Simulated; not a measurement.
**GdSn (CsCl type): the equilibrium volume**

Aim: the volume at which the pressure of GdSn (CsCl type) vanishes. The cell was built by placing the elements on the sites of a structure type; the runs don't test whether it is the stable form.

Program: an electronic-structure code. Level of theory: DFT PBE+U (U_eff = 6 eV on Gd 4f), scalar-relativistic, plane waves, PAW. These are calculated values, not measurements.

1 further run of the same task is left out (it didn't finish). Runs told in other sessions of the task aren't counted.

## (1) The structure to begin with

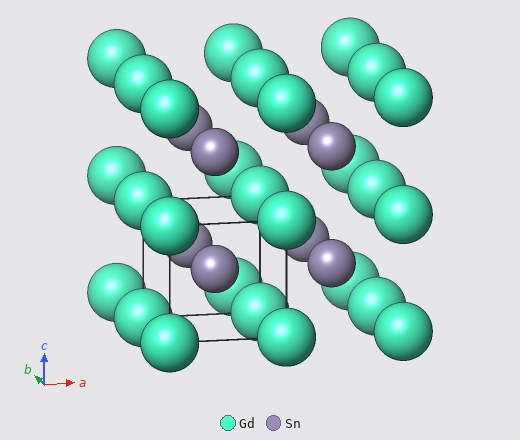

Start, viewed slightly off an axis; gadolinium teal, tin purple. 2×2×2 cells are drawn. Atoms on the faces are drawn again on the opposite ones.

Structure file:

```xyz
2
Lattice="3.8002 0.0000 0.0000 0.0000 3.8002 0.0000 0.0000 0.0000 3.8002" Properties=species:S:1:pos:R:3 pbc="T T T"
Gd    0.0000    0.0000    0.0000
Sn    1.9001    1.9001    1.9001
```

The moments start at Gd 7.00 μB.

## (2) A coarse mesh, to find the state of the open shells

Contents of input.yaml:

```yaml
crystal:
  lattice:
    - [3.8001846632, 0.0, 0.0]
    - [0.0, 3.8001846632, 0.0]
    - [0.0, 0.0, 3.8001846632]
  atoms:
    - { symbol: Gd, position: [0.0, 0.0, 0.0], spin: 7.0 }
    - { symbol: Sn, position: [0.5, 0.5, 0.5] }
basis:
  ecutwfc: 420
  ecutrho_ratio: 4
kpoints:
  mp_grid: { grid: [4, 4, 4] }
hamiltonian:
  xc: pbe
  hubbard: { sites: [{ species: Gd, l: f, u_eff: 6.0 }] }
scf:
  occupations: { method: gaussian, width: 0.05 }
output:
  forces: true
  stress: true
  eigenvalues: true
  populations: true
  hubbard: { sites: [{ species: Gd, l: f }] }
magnetization:
  spin_polarized: true
```

Started as:

```bash
$ dft run input.yaml --threads 2 --pin off --max-ram 2662MiB --backend cpu --events-out ev --progress --plain --runs-dir out
```

Log:

```text
Warning: RAYON_NUM_THREADS=2 ignored (pool sized by the plan → 2); use --threads N
Gd: projections on atomic orbitals take those of the free atom [Kr 4d10] 4f7 5s2 5p6 5d1 6s2, of charge +0.00 (hamiltonian.pseudopotentials.projection_atoms); the dataset's partial waves leave at most 2.5e-4 of an orbital's norm unspanned inside its sphere
Sn: projections on atomic orbitals take those of the free atom [Kr] 4d10 5s2 5p2, of charge +0.00 (hamiltonian.pseudopotentials.projection_atoms); the dataset's partial waves leave at most 5.0e-6 of an orbital's norm unspanned inside its sphere
Engine: dft, aarch64-unknown-linux-gnu
Pseudopotentials: kind: paw
Pseudopotential: Gd, paw, valence charge 18, recommended cutoff 420 eV (normal), Gd.paw
Pseudopotential: Sn, paw, valence charge 14, recommended cutoff 420 eV (normal), Sn.paw
Functional definition: PBE
  parameter kappa = 0.804
  parameter beta = 0.06672455060314922
  exchange = pbe_x(kappa = kappa, mu = beta*pi^2/3)
  correlation = pbe_c(beta = beta)
Crystal: 2 atoms, lattice volume = 54.880 Å³
Basis set: ecut = 420 eV, 1045 PW (Γ), exchange–correlation on 54×54×54 points (8 copies of the dense FFT grid, shifted against one another)
Bands: 24, of which v1, the nominal top of the filled ones, is band 16 counted from 1 (15 counted from 0)
Symmetry: 48 space group operations
Space group: Pm-3m (ITA 221), of the structure as read, at distance tolerance 3.8e-5 Å
Magnetic group: BNS 221.92 (UNI 1594), of the structure as read, at distance tolerance 3.8e-5 Å
k-points: 10 of 64
Non-local potential: Gd, projectors of the file, l = 0: 3, l = 1: 2, l = 2: 2, l = 3: 3
Non-local potential: Sn, projectors of the file, l = 0: 2, l = 1: 2, l = 2: 2, l = 3: 2
PAW form: soft (Blöchl's): semilocal exchange-correlation on the pseudo side does not see the compensation charge
PAW one-centre angular grid: Gd, 590 points (default); XC on 64 Gauss nodes
PAW one-centre angular grid: Sn, 590 points (default); XC on 64 Gauss nodes
Initial density: superposition of atomic densities (chi_scale 0.1, normalization cell, long waves kept (reshape's long-wave potential 0.00 eV rms))
Starting moments: Σ|m| = 7 μB on 1 of 2 sites
Initial wavefunctions: pseudopotential atomic-orbital guess
Functional: x = pbe(κ = 0.804, μ = 0.2195149727645171), c = pbe(β = 0.06672455060314922)
SCF iter   1: F=—  HF=-15357.315443 eV  |F-HF|=—  |Δ(HF+E_count)|=         —  Δρ=2.86e-2 (↑2.86e-2 ↓2.84e-2)  dr2=1.52e0  dr2_m=2.32e-1  M=7.228 μB ∫|m|=7.294 μB  β_m=0.30  ethr=3.10e-3  ⟨swp⟩=5.5  Hψ=1917  notcnv=0
Mixer restart at iter 1: flushing history
preconditioner: auto → Resta (q_TF=auto, 2.494 Å⁻¹)  ε∞=4.2  [insulator: Δε(μ)=0.052 eV  Ē_g=15.419 eV  σ=0.050 eV  W_gap=0.53  n_scr=18 (ndim 8)  ℏωp=27.5 eV  f_vac=0.000  D(μ)=3.22/eV (n_scr^D=26)  ε∞_Penn≈4.2]
spin=Collinear: Resta preconditioning applied to the charge; magnetization (m = ρ↑ − ρ↓) channel mixes plain (no charge-response kernel on spin).
SCF iter   2: F=—  HF=-15357.076552 eV  |F-HF|=—  |Δ(HF+E_count)|=   2.39e-1  Δρ=2.44e-2 (↑1.79e-2 ↓2.44e-2)  dr2=5.33e-1  dr2_m=1.49e-1  M=7.179 μB ∫|m|=7.316 μB  β_m=0.58  ethr=3.10e-3  ⟨swp⟩=2.4  Hψ=805  notcnv=0  defer=16
SCF iter   3: F=—  HF=-15357.380712 eV  |F-HF|=—  |Δ(HF+E_count)|=   3.04e-1  Δρ=1.06e-2 (↑6.70e-3 ↓1.06e-2)  dr2=1.75e-2  dr2_m=3.32e-2  M=7.140 μB ∫|m|=7.419 μB  β_m=0.75  ethr=1.66e-3  ⟨swp⟩=2.8  Hψ=999  notcnv=0  defer=18
SCF iter   4: F=—  HF=-15357.499482 eV  |F-HF|=—  |Δ(HF+E_count)|=         —  Δρ=4.66e-3 (↑1.56e-3 ↓4.66e-3)  dr2=1.49e-2  dr2_m=1.63e-3  M=7.193 μB ∫|m|=7.446 μB  β_m=0.75  ethr=5.46e-5  ⟨swp⟩=2.5  Hψ=1097  notcnv=0  defer=18
Mixer restart at iter 4: flushing history
SCF iter   5: F=—  HF=-15357.514834 eV  |F-HF|=—  |Δ(HF+E_count)|=   1.54e-2  Δρ=1.95e-3 (↑1.95e-3 ↓1.76e-3)  dr2=2.38e-3  dr2_m=1.37e-3  M=7.265 μB ∫|m|=7.465 μB  β_m=0.78  ethr=4.65e-5  ⟨swp⟩=2.5  Hψ=1008  notcnv=0  defer=18
SCF iter   6: F=—  HF=-15357.515390 eV  |F-HF|=—  |Δ(HF+E_count)|=   5.55e-4  Δρ=8.82e-4 (↑6.41e-4 ↓8.82e-4)  dr2=8.37e-4  dr2_m=8.03e-5  M=7.275 μB ∫|m|=7.461 μB  β_m=0.74  ethr=7.43e-6  ⟨swp⟩=2.6  Hψ=1062  notcnv=0  defer=17
SCF iter   7: F=—  HF=-15357.515706 eV  |F-HF|=—  |Δ(HF+E_count)|=   3.16e-4  Δρ=4.41e-4 (↑4.41e-4 ↓4.17e-4)  dr2=1.04e-4  dr2_m=7.82e-5  M=7.318 μB ∫|m|=7.473 μB  β_m=0.87  ethr=2.61e-6  ⟨swp⟩=2.0  Hψ=885  notcnv=0  defer=17
SCF iter   8: F=—  HF=-15357.516114 eV  |F-HF|=—  |Δ(HF+E_count)|=   4.09e-4  Δρ=4.00e-4 (↑3.87e-4 ↓4.00e-4)  dr2=2.60e-5  dr2_m=7.54e-5  M=7.363 μB ∫|m|=7.490 μB  β_m=0.94  ethr=3.26e-7  ⟨swp⟩=2.1  Hψ=808  notcnv=0  defer=17
SCF iter   9: F=—  HF=-15357.516692 eV  |F-HF|=—  |Δ(HF+E_count)|=   5.77e-4  Δρ=5.88e-4 (↑5.88e-4 ↓5.54e-4)  dr2=5.11e-6  dr2_m=1.63e-4  M=7.425 μB ∫|m|=7.524 μB  β_m=0.97  ethr=8.13e-8  ⟨swp⟩=2.3  Hψ=813  notcnv=0  defer=17
SCF iter  10: F=—  HF=-15357.517315 eV  |F-HF|=—  |Δ(HF+E_count)|=   6.24e-4  Δρ=7.25e-4 (↑7.25e-4 ↓7.23e-4)  dr2=9.59e-6  dr2_m=2.62e-4  M=7.472 μB ∫|m|=7.555 μB  β_m=0.37  ethr=1.60e-8  ⟨swp⟩=2.8  Hψ=846  notcnv=0  defer=17
SCF iter  11: F=—  HF=-15357.516606 eV  |F-HF|=—  |Δ(HF+E_count)|=   7.09e-4  Δρ=5.76e-4 (↑4.80e-4 ↓5.76e-4)  dr2=1.22e-4  dr2_m=1.30e-4  M=7.422 μB ∫|m|=7.511 μB  β_m=0.99  ethr=1.60e-8  ⟨swp⟩=3.2  Hψ=911  notcnv=0  defer=17
SCF iter  12: F=—  HF=-15357.516404 eV  |F-HF|=—  |Δ(HF+E_count)|=   2.02e-4  Δρ=5.36e-4 (↑4.27e-4 ↓5.36e-4)  dr2=3.24e-4  dr2_m=8.92e-5  M=7.390 μB ∫|m|=7.499 μB  β_m=0.69  ethr=1.60e-8  ⟨swp⟩=2.3  Hψ=816  notcnv=0  defer=17
SCF iter  13: F=—  HF=-15357.515829 eV  |F-HF|=—  |Δ(HF+E_count)|=   5.75e-4  Δρ=3.79e-4 (↑2.89e-4 ↓3.79e-4)  dr2=1.52e-4  dr2_m=4.37e-5  M=7.331 μB ∫|m|=7.460 μB  β_m=1.00  ethr=1.60e-8  ⟨swp⟩=3.2  Hψ=926  notcnv=0  defer=17
SCF iter  14: F=—  HF=-15357.515188 eV  |F-HF|=—  |Δ(HF+E_count)|=   6.41e-4  Δρ=5.69e-4 (↑3.14e-4 ↓5.69e-4)  dr2=3.28e-4  dr2_m=7.48e-5  M=7.277 μB ∫|m|=7.434 μB  β_m=1.00  ethr=1.60e-8  ⟨swp⟩=3.4  Hψ=1041  notcnv=0  defer=17
SCF iter  15: F=—  HF=-15357.515220 eV  |F-HF|=—  |Δ(HF+E_count)|=   3.14e-5  Δρ=5.34e-4 (↑3.21e-4 ↓5.34e-4)  dr2=2.19e-4  dr2_m=7.59e-5  M=7.282 μB ∫|m|=7.436 μB  β_m=0.39  ethr=1.60e-8  ⟨swp⟩=2.2  Hψ=581  notcnv=0  defer=17
SCF iter  16: F=—  HF=-15357.515509 eV  |F-HF|=—  |Δ(HF+E_count)|=   2.89e-4  Δρ=4.44e-4 (↑2.91e-4 ↓4.44e-4)  dr2=1.62e-4  dr2_m=5.52e-5  M=7.303 μB ∫|m|=7.444 μB  β_m=1.00  ethr=1.60e-8  ⟨swp⟩=2.8  Hψ=830  notcnv=0  defer=17
SCF iter  17: F=—  HF=-15357.514989 eV  |F-HF|=—  |Δ(HF+E_count)|=   5.20e-4  Δρ=6.34e-4 (↑3.54e-4 ↓6.34e-4)  dr2=3.20e-4  dr2_m=1.00e-4  M=7.268 μB ∫|m|=7.432 μB  β_m=0.11  ethr=1.60e-8  ⟨swp⟩=3.1  Hψ=877  notcnv=0  defer=17
SCF iter  18: F=—  HF=-15357.515219 eV  |F-HF|=—  |Δ(HF+E_count)|=   2.30e-4  Δρ=5.43e-4 (↑3.31e-4 ↓5.43e-4)  dr2=2.03e-4  dr2_m=7.94e-5  M=7.283 μB ∫|m|=7.437 μB  β_m=0.44  ethr=1.60e-8  ⟨swp⟩=2.5  Hψ=824  notcnv=0  defer=17
SCF iter  19: F=—  HF=-15357.515829 eV  |F-HF|=—  |Δ(HF+E_count)|=   6.10e-4  Δρ=3.96e-4 (↑2.80e-4 ↓3.96e-4)  dr2=9.26e-5  dr2_m=5.04e-5  M=7.341 μB ∫|m|=7.458 μB  β_m=0.80  ethr=1.60e-8  ⟨swp⟩=3.4  Hψ=944  notcnv=0  defer=17
SCF iter  20: F=—  HF=-15357.517070 eV  |F-HF|=—  |Δ(HF+E_count)|=   1.24e-3  Δρ=8.67e-4 (↑5.06e-4 ↓8.67e-4)  dr2=6.77e-4  dr2_m=1.89e-4  M=7.474 μB ∫|m|=7.529 μB  β_m=1.00  ethr=1.60e-8  ⟨swp⟩=3.7  Hψ=1117  notcnv=0  defer=16  recentre
SCF iter  21: F=—  HF=-15357.514722 eV  |F-HF|=—  |Δ(HF+E_count)|=   2.35e-3  Δρ=7.32e-4 (↑3.94e-4 ↓7.32e-4)  dr2=5.24e-4  dr2_m=1.23e-4  M=7.246 μB ∫|m|=7.429 μB  β_m=0.48  ethr=1.60e-8  ⟨swp⟩=4.0  Hψ=1290  notcnv=0  defer=16
SCF iter  22: F=—  HF=-15357.512640 eV  |F-HF|=—  |Δ(HF+E_count)|=   2.08e-3  Δρ=1.30e-3 (↑7.40e-4 ↓1.30e-3)  dr2=1.66e-3  dr2_m=4.10e-4  M=7.165 μB ∫|m|=7.421 μB  β_m=0.60  ethr=1.60e-8  ⟨swp⟩=3.7  Hψ=1118  notcnv=0  defer=16  recentre
SCF iter  23: F=—  HF=-15357.514195 eV  |F-HF|=—  |Δ(HF+E_count)|=   1.55e-3  Δρ=8.92e-4 (↑4.82e-4 ↓8.92e-4)  dr2=8.20e-4  dr2_m=1.82e-4  M=7.215 μB ∫|m|=7.427 μB  β_m=0.80  ethr=1.60e-8  ⟨swp⟩=3.5  Hψ=977  notcnv=0  defer=16
SCF iter  24: F=—  HF=-15357.515055 eV  |F-HF|=—  |Δ(HF+E_count)|=   8.60e-4  Δρ=5.78e-4 (↑3.60e-4 ↓5.78e-4)  dr2=2.93e-4  dr2_m=8.97e-5  M=7.264 μB ∫|m|=7.435 μB  β_m=0.81  ethr=1.60e-8  ⟨swp⟩=3.2  Hψ=894  notcnv=0  defer=16
SCF iter  25: F=—  HF=-15357.515331 eV  |F-HF|=—  |Δ(HF+E_count)|=   2.76e-4  Δρ=4.90e-4 (↑3.13e-4 ↓4.90e-4)  dr2=2.08e-4  dr2_m=6.59e-5  M=7.286 μB ∫|m|=7.439 μB  β_m=0.09  ethr=1.60e-8  ⟨swp⟩=2.6  Hψ=822  notcnv=0  defer=16
SCF iter  26: F=—  HF=-15357.515678 eV  |F-HF|=—  |Δ(HF+E_count)|=   3.47e-4  Δρ=4.41e-4 (↑2.56e-4 ↓4.41e-4)  dr2=1.96e-4  dr2_m=4.60e-5  M=7.325 μB ∫|m|=7.446 μB  β_m=0.15  ethr=1.60e-8  ⟨swp⟩=3.0  Hψ=851  notcnv=0  defer=16
SCF iter  27: F=—  HF=-15357.516378 eV  |F-HF|=—  |Δ(HF+E_count)|=   7.00e-4  Δρ=6.32e-4 (↑3.18e-4 ↓6.32e-4)  dr2=5.21e-4  dr2_m=7.63e-5  M=7.413 μB ∫|m|=7.485 μB  β_m=0.11  ethr=1.60e-8  ⟨swp⟩=3.5  Hψ=946  notcnv=0  defer=16  recentre
SCF iter  28: F=—  HF=-15357.516304 eV  |F-HF|=—  |Δ(HF+E_count)|=   7.37e-5  Δρ=5.72e-4 (↑3.12e-4 ↓5.72e-4)  dr2=3.77e-4  dr2_m=7.13e-5  M=7.401 μB ∫|m|=7.482 μB  β_m=0.45  ethr=1.60e-8  ⟨swp⟩=2.1  Hψ=648  notcnv=0  defer=16
SCF iter  29: F=—  HF=-15357.516072 eV  |F-HF|=—  |Δ(HF+E_count)|=   2.33e-4  Δρ=4.90e-4 (↑2.63e-4 ↓4.90e-4)  dr2=2.49e-4  dr2_m=5.39e-5  M=7.377 μB ∫|m|=7.467 μB  β_m=0.12  ethr=1.60e-8  ⟨swp⟩=2.8  Hψ=827  notcnv=0  defer=16
SCF iter  30: F=—  HF=-15357.516617 eV  |F-HF|=—  |Δ(HF+E_count)|=   5.46e-4  Δρ=7.78e-4 (↑3.64e-4 ↓7.78e-4)  dr2=8.40e-4  dr2_m=1.07e-4  M=7.443 μB ∫|m|=7.499 μB  β_m=0.05  ethr=1.60e-8  ⟨swp⟩=3.1  Hψ=864  notcnv=0  defer=16  recentre
SCF iter  31: F=—  HF=-15357.516486 eV  |F-HF|=—  |Δ(HF+E_count)|=   1.32e-4  Δρ=6.95e-4 (↑3.36e-4 ↓6.95e-4)  dr2=6.29e-4  dr2_m=9.07e-5  M=7.428 μB ∫|m|=7.492 μB  β_m=0.26  ethr=1.60e-8  ⟨swp⟩=2.5  Hψ=761  notcnv=0  defer=16
SCF iter  32: F=—  HF=-15357.517631 eV  |F-HF|=—  |Δ(HF+E_count)|=   1.15e-3  Δρ=1.17e-3 (↑5.72e-4 ↓1.17e-3)  dr2=1.77e-3  dr2_m=2.62e-4  M=7.526 μB ∫|m|=7.554 μB  β_m=0.18  ethr=1.60e-8  ⟨swp⟩=3.4  Hψ=904  notcnv=0  defer=16  recentre
SCF iter  33: F=—  HF=-15357.516033 eV  |F-HF|=—  |Δ(HF+E_count)|=   1.60e-3  Δρ=5.06e-4 (↑2.47e-4 ↓5.06e-4)  dr2=3.34e-4  dr2_m=4.83e-5  M=7.373 μB ∫|m|=7.462 μB  β_m=0.11  ethr=1.60e-8  ⟨swp⟩=3.9  Hψ=1171  notcnv=0  defer=16
SCF iter  34: F=—  HF=-15357.515683 eV  |F-HF|=—  |Δ(HF+E_count)|=   3.50e-4  Δρ=4.64e-4 (↑2.41e-4 ↓4.64e-4)  dr2=2.47e-4  dr2_m=4.53e-5  M=7.329 μB ∫|m|=7.444 μB  ethr=1.60e-8  ⟨swp⟩=5.5  Hψ=2212  notcnv=0
Mixer restart at iter 34: flushing history
iteration 34: the SCF's residuals had fallen too slowly under its mixing. It goes on by minimising its free energy, and can end on another state than longer mixing would; under `scf.algorithm: density_mixing` no SCF does so, but by `scf.convergence.dm_fallback`
SCF iter  35: F=—  HF=-15357.521593 eV  |F-HF|=—  |Δ(HF+E_count)|=   5.91e-3  Δρ=5.81e-4 (↑5.81e-4 ↓2.87e-4)  dr2=7.72e-5  dr2_m=8.46e-5  M=7.680 μB ∫|m|=7.694 μB  ethr=1.60e-8  ⟨swp⟩=5.0  Hψ=3648  notcnv=0
SCF iter  36: F=—  HF=-15357.521786 eV  |F-HF|=—  |Δ(HF+E_count)|=   1.93e-4  Δρ=7.93e-5 (↑7.49e-5 ↓7.93e-5)  dr2=2.13e-5  dr2_m=4.35e-7  M=7.682 μB ∫|m|=7.698 μB  ethr=1.60e-8  ⟨swp⟩=4.0  Hψ=2283  notcnv=0
SCF iter  37: F=—  HF=-15357.521780 eV  |F-HF|=—  |Δ(HF+E_count)|=   6.15e-6  Δρ=2.13e-5 (↑2.13e-5 ↓1.32e-5)  dr2=2.70e-7  dr2_m=5.53e-8  M=7.681 μB ∫|m|=7.697 μB  ethr=1.60e-8  ⟨swp⟩=3.0  Hψ=1903  notcnv=0
SCF iter  38: F=-15357.521780 eV  HF=-15357.521780 eV  |F-HF|=1.86e-8  |Δ(HF+E_count)|=   1.01e-7  Δρ=2.73e-6 (↑2.64e-6 ↓2.73e-6)  dr2=1.90e-8  dr2_m=1.13e-9  M=7.680 μB ∫|m|=7.697 μB  ethr=3.13e-10  ⟨swp⟩=3.6  Hψ=2084  notcnv=0
SCF iter  39: F=-15357.521780 eV  HF=-15357.521780 eV  |F-HF|=1.86e-8  |Δ(HF+E_count)|=  1.82e-12  Δρ=2.73e-6 (↑2.64e-6 ↓2.73e-6)  dr2=1.90e-8  dr2_m=1.13e-9  M=7.680 μB ∫|m|=7.697 μB  ethr=5.93e-11  ⟨swp⟩=3.2  Hψ=1989  notcnv=0
SCF 1 converged in 39 iterations: F = -15357.521780 eV  dr2 = 1.90e-8
SCF converged after 39 iterations
Magnetization: 7.6803 μB (19.8402 up, 12.1598 down)
Absolute magnetization: 7.6969 μB (∫|ρ↑−ρ↓|, with the PAW one-centre terms)
Spin contamination: 0.0145 ħ² per cell (⟨S²⟩ above its minimum at these occupations)
Per-site moments (μB) at R_I (Å): [(7.3537702264412435, 1.3575607886788246), (0.016848239265748514, 1.3575607886788246)]
Free energy (F): -15357.521780 eV
Harris-Foulkes:  -15357.521780 eV  (|F-HF|=1.86e-8)
Internal energy: -15357.517949 eV  (E = F + TS)
E sigma→0 (E₀):  -15357.519864 eV
Entropy (-TS):   -0.003831 eV (-1.915 meV/atom)
Fermi energy:    13.261999 eV
--- Per-component energies (eV) ---
  E_band       = -95.831843
  E_kinetic    = 593.387775
  E_local      = -2768.876937  (includes V_loc(G=0)·N_el)
  E_nonlocal   = 252.089807
  E_hartree    = 1328.501257
  E_xc         = -617.681243
  E_vxc        = -351.489361  (∫ρ·V_xc dr)
  E_hubbard    = 0.054859  (on-site DFT+U / exact-exchange correction)
  E_vhub       = -20.924938  (the Hubbard potential's part of the band-sum identity)
  E_paw        = -10583.962876  (= ΣΔE_a)
  E_vpaw       = -457.017896  (= ΣTr[D̂ρ^β])
  E_aug_tail   = -0.000000  (compensation charges beyond the density's cutoff)
  E_ewald      = -3561.030591
  E_smearing   = -0.003831  (= −TS)
  E_closure    = 0.000000  (closes the sum)
  Σ components = -15357.521780   (vs F -15357.521780, Δ=0.00e0)
--- Forces (eV/Å), atoms counted from 1 ---
  atom   1  Gd     0.00000000    -0.00000000    -0.00000000
  atom   2  Sn     0.00000000     0.00000000    -0.00000000
  max |Σ_I F_I| component: 4.00e-29 eV/Å
--- Stress (GPa, compression-positive) ---
        0.963120       0.000000       0.000000
        0.000000       0.963120       0.000000
        0.000000       0.000000       0.963120
  P = ⅓ Tr σ = 0.9631 GPa (9.631 kbar)
--- Band table (eV; the first three rows and the last of 20) ---
  k-point 0 ↑: bands = ["-32.6297", "-9.9123", "-9.9123", "-9.9123", "-8.1132", "-8.1132", "-8.0970", "-8.0970", "-8.0970", "3.7016", "4.6534", "4.6534", "4.6534", "4.6688", "4.6688", "4.6688", "4.6852", "11.9894", "11.9894", "14.7423", "14.7423", "14.7423", "16.1751", "16.1751"]
  k-point 1 ↑: bands = ["-32.6243", "-10.0432", "-9.9119", "-9.9119", "-8.1119", "-8.0963", "-8.0892", "-8.0892", "-8.0850", "4.3722", "4.6441", "4.6606", "4.6606", "4.6825", "4.6833", "4.6833", "4.6957", "10.3978", "12.2557", "13.4765", "13.4765", "14.7902", "16.2476", "17.9243"]
  k-point 2 ↑: bands = ["-32.6189", "-10.1697", "-9.9117", "-9.9117", "-8.1105", "-8.0956", "-8.0812", "-8.0812", "-8.0572", "4.5726", "4.6347", "4.6644", "4.6644", "4.6798", "4.7015", "4.7015", "5.7327", "8.1904", "12.5749", "12.7818", "12.7818", "16.3229", "17.2553", "18.6914"]
  k-point 9 ↓: bands = ["-29.3739", "-8.2969", "-8.2969", "-8.2969", "-8.0369", "-8.0369", "-7.4991", "-7.4991", "-7.4991", "7.8493", "9.9552", "9.9552", "9.9552", "15.9374", "15.9374", "15.9374", "16.0332", "16.0332", "16.0332", "16.0691", "17.3976", "17.3976", "17.3976", "19.2788"]
Occupation matrices written to <dir>
--- Löwdin populations: 2 sites ---
  site symbol       q [e]    m [muB]
     0     Gd     17.7722     7.6544
     1     Sn     14.1810     0.0166
  spilling = 0.001461 (of n_electrons = 32.000000)
--- Occupation matrices: 1 shell (run DFT+U table (all-electron-ortho-atomic); ε = 1.83e-3) ---
  Gd0 f_4F: site group Oh (m-3m)
  Gd0 f_4F up     Tr n = 6.9966  λ = 0.999 0.999 0.999 0.999 1.000 1.000 1.000  [7× z3 0.14 (T1u 0.43) T1u(0.43)]
  Gd0 f_4F dn     Tr n = 0.0149  λ = 0.001 0.001 0.001 0.002 0.002 0.002 0.005  [6× z3 0.17 (T1u 0.50) T1u(0.50) | xyz 1.00 (A2u 1.00) A2u(1.00)]
  Tr n, λ and their labels are of the run-group-symmetrised matrices; stabiliser: 48 of 96 elements of G0×{1,Θ} (closed), max defect 4.0e-15 at τ = 3.9e-4
```

Wall time 6.8 s (2 threads of Arm Neoverse V2, shared host); peak memory 0.4 GiB.

In short: volume 27.440 Å³/atom, pressure 0.96 GPa, metallic, spin moments in the atoms' spheres Gd 7.35 μB.

[end of part 1 of 3]
